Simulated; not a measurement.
# H₄SSi···C₂H₇N: what the fields show

Input file:

```
crystal:
  periodic: [false, false, false]
  atoms:
    - {symbol: Si, position_ang: [-1.094921, 1.457079, -0.443942]}
    - {symbol: N, position_ang: [0.603198, -0.382073, 0.368909]}
    - {symbol: C, position_ang: [0.029883, -0.923214, 1.584425]}
    - {symbol: C, position_ang: [0.792062, -1.389693, -0.657196]}
    - {symbol: H, position_ang: [-2.056002, 2.489676, -0.947756]}
    - {symbol: H, position_ang: [-1.060276, 1.645278, 1.026889]}
    - {symbol: H, position_ang: [-1.689352, 0.154345, -0.836901]}
    - {symbol: H, position_ang: [1.485917, 0.069517, 0.575631]}
    - {symbol: S, position_ang: [0.723816, 1.985701, -1.455881]}
    - {symbol: H, position_ang: [-0.026249, -0.145749, 2.347268]}
    - {symbol: H, position_ang: [-0.988543, -1.265106, 1.378775]}
    - {symbol: H, position_ang: [0.598094, -1.773935, 1.986085]}
    - {symbol: H, position_ang: [-0.185165, -1.768027, -0.968420]}
    - {symbol: H, position_ang: [1.271193, -0.943420, -1.529145]}
    - {symbol: H, position_ang: [1.393791, -2.243350, -0.314909]}
    - {symbol: H, position_ang: [0.202552, 3.033171, -2.113833]}
basis:
  gaussian: {orbitals: def2-TZVPP}
hamiltonian: {xc: pbe0, dispersion: d4}
output: {orbitals: {seedname: orbitals}}
```

Command:

```sh
dft run in.yaml --threads 8 --pin off --events-out ev --progress --plain --max-ram 19148MiB
```

The product side of a reaction path; geometry: PBE0-D4/def2-TZVP.

Method: RKS PBE0-D4/def2-TZVPP.

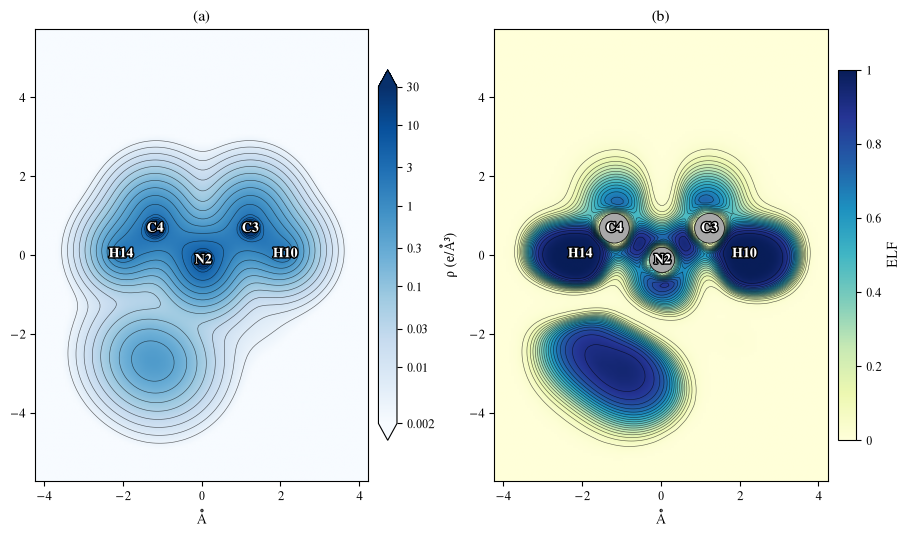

Figure 1. (a) electron density; (b) ELF on the plane of atoms C3, N2 and C4. Grey discs cover the atomic cores in the ELF map.

Describe what can be read from this map.

Answer. Atoms in the plane: N, C and H. C–N (1.45 Å): the density is about 2 e/Å³ at the midpoint; the ELF peaks at about 0.95 between the atoms, as expected for localised, covalent bonding. C–H (1.09 Å): the density is about 2 e/Å³ at the midpoint; the ELF climbs to about 1 towards the hydrogen, as it does in any bond to H (a covalent bond by its length). The ELF also peaks beside S9, away from the bonds: lone-pair regions.

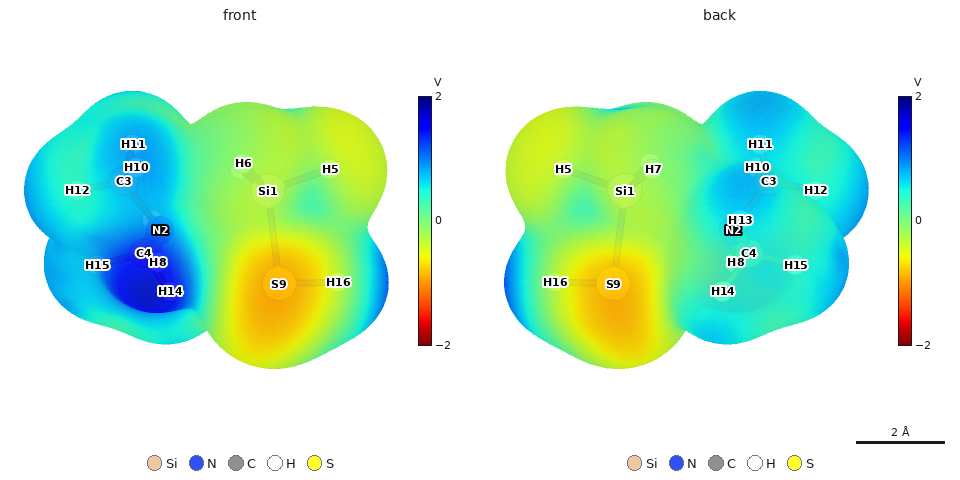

Figure 2. The electrostatic potential painted on the density surface at 0.002 e/bohr³, seen from the front and from behind; the colour scale runs from red (negative) to blue (positive).

Describe the electrostatic potential map.

Answer. The most negative region (about −0.9 V) lies over S9, the most positive (about +1.7 V) over H8.

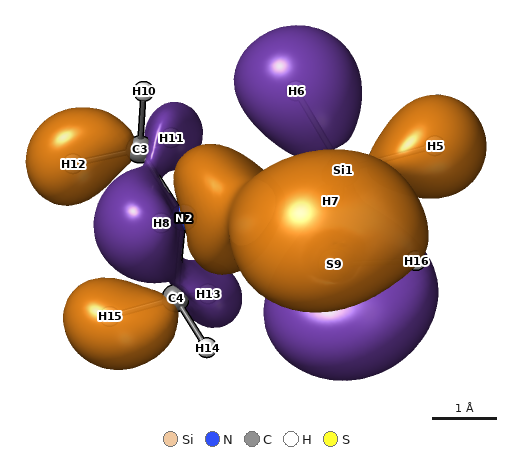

Figure 3. The HOMO−1 at ±0.06 Å⁻³ᐟ² (orange and purple are the two phases), seen at a tilt.

Where does this orbital lie, and at what energy?

Answer. Its weight (Hirshfeld) is mainly on S9 (about 45 %), N2 (about 20 %) and Si1 (about 10 %). Its energy is −7.14 eV.

Cost: the PBE0-D4/def2-TZVPP run behind this (16 atoms in its input) needed 10 s of wall time on 8 threads of Intel Xeon at 2.5 GHz. The host was shared with other jobs. The program was a development build.
